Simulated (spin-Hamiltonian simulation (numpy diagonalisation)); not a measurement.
# Simulated EPR of Cd⁺

This powder spectrum is simulated, not measured: a spin Hamiltonian for Cd⁺ (an ion with a single 5s electron) with chosen parameters was diagonalised for many field directions at 9.3 GHz.

```
                    parameter                   value
              electron spin S                     1/2
              g along x, y, z  1.9918, 1.9943, 1.9955
 A(¹¹³Cd) along x, y, z (MHz)  −10670, −10670, −10670
                     isotopes                 natural
    microwave frequency (GHz)                     9.3
line width, peak to peak (mT)                     2.3
```

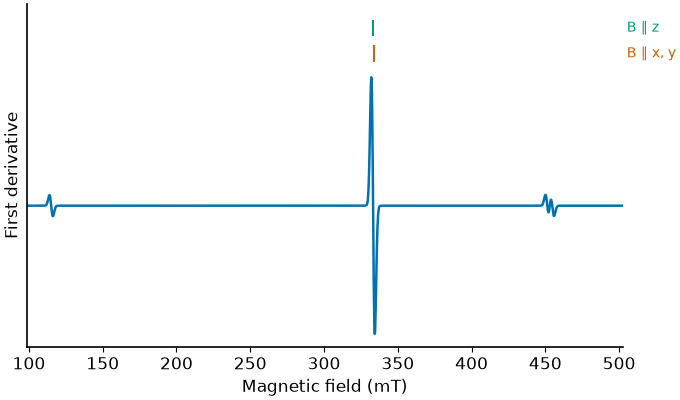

The marks above the curve show where single crystallites absorb with the field along the named axis, hyperfine splitting left out.

**Where do ¹¹³Cd atoms absorb, and why not evenly on both sides of 333 mT?** At 115.0 and 454.3 mT for a field along z. The hyperfine coupling of 10.7 GHz isn't small beside the microwave quantum of 9.3 GHz, so electron and nuclear spin don't follow the field separately. ¹¹¹Cd, whose coupling is 4 % smaller, absorbs at 450.9 mT.
